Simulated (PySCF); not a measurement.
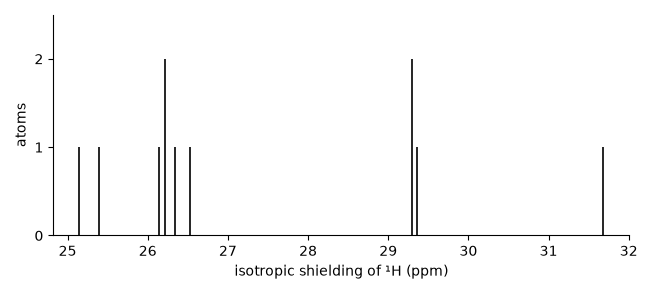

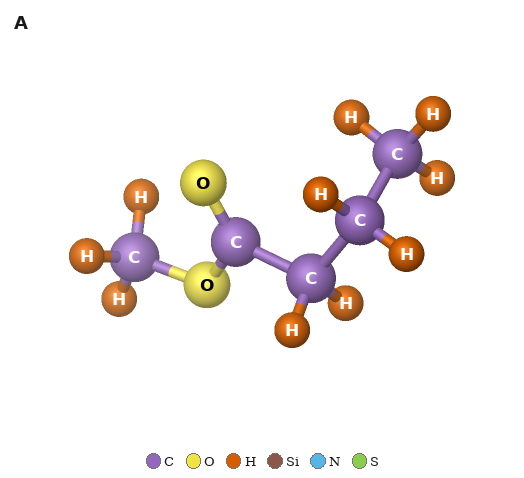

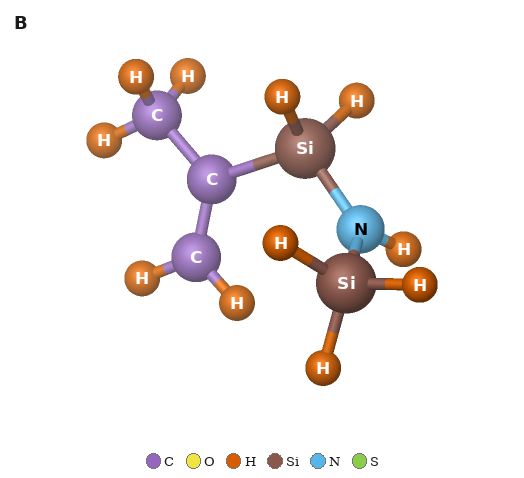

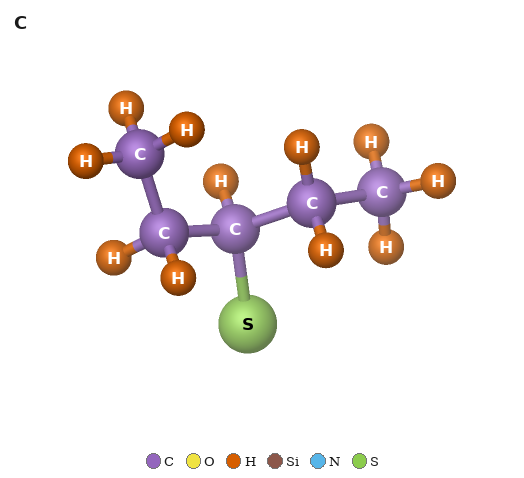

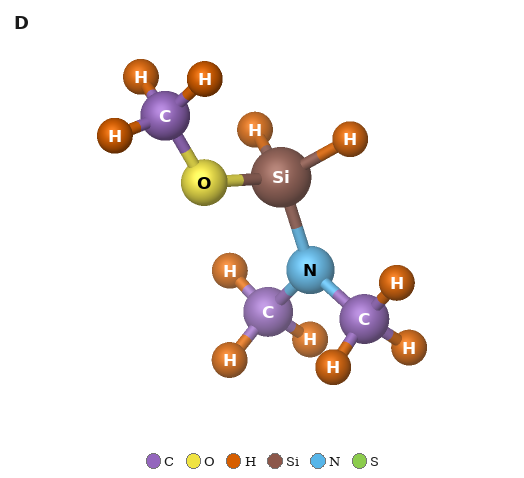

The sticks are computed shieldings of one of the molecules, for one fixed geometry (PBE0-D3(BJ)/def2-SVP) with near-equal lines merged to their mean. Low shielding means a high chemical shift. Method: GIAO PBE/pcSseg-1 NMR shielding, non-relativistic, gas phase (PySCF 2.14.0).

Match the spectrum to a structure.

Answer. B, `C=C(C)[SiH2]N[SiH3]`. Its 11 H atoms give lines at 25.15, 25.39, 26.14, 26.21 (2 atoms), 26.34, 26.52, 29.30 (2 atoms), 29.36, 31.68 ppm.

Cost: 4 timed runs behind this (PBE/pcSseg-1 NMR shielding; inputs of 17 atoms) took 27 to 31 s of wall time each, on one thread (processor not recorded).
